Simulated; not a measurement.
# Work function of Pb(110) under Si

PBE in the unnamed code; the work function is that of the covered face.

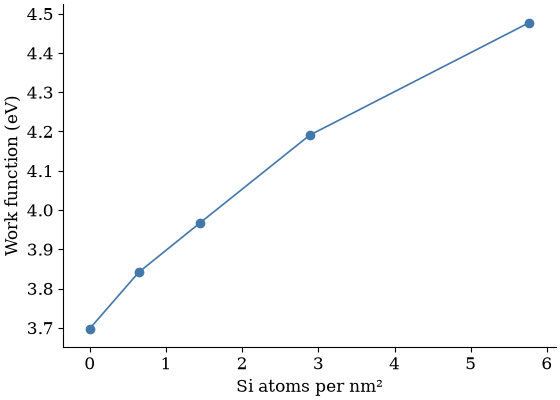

The clean face has 3.70 eV. With Si the work function rises to 4.48 eV at 5.8 per nm², the densest layer that was run. Whether layers this dense form on the real surface isn't tested.

| Si per nm² | work function (eV) |
| --- | --- |
| 0.00 | 3.70 |
| 0.64 | 3.84 |
| 1.44 | 3.97 |
| 2.89 | 4.19 |
| 5.77 | 4.48 |

Values given without a source come from calculations.

Measured cost of this study's runs, whether or not they are used above (unnamed code, PBE, cutoff 420 eV), all on 4 threads of Arm Neoverse V1, shared host:

| run | formula | atoms | k-mesh | wall time |
| --- | --- | --- | --- | --- |
| relaxation of atoms | Pb | 5 | 6×9×1 | 27 s |
| relaxation of atoms | SiPb45 | 46 | 2×3×1 | 26 min |
| relaxation of atoms and DOS | SiPb20 | 21 | 3×5×1 | 6.3 min |
| relaxation of atoms and DOS | SiPb10 | 22 | 3×5×1 | 5 min |
| relaxation of atoms | SiPb5 | 6 | 6×9×1 | 48 s |
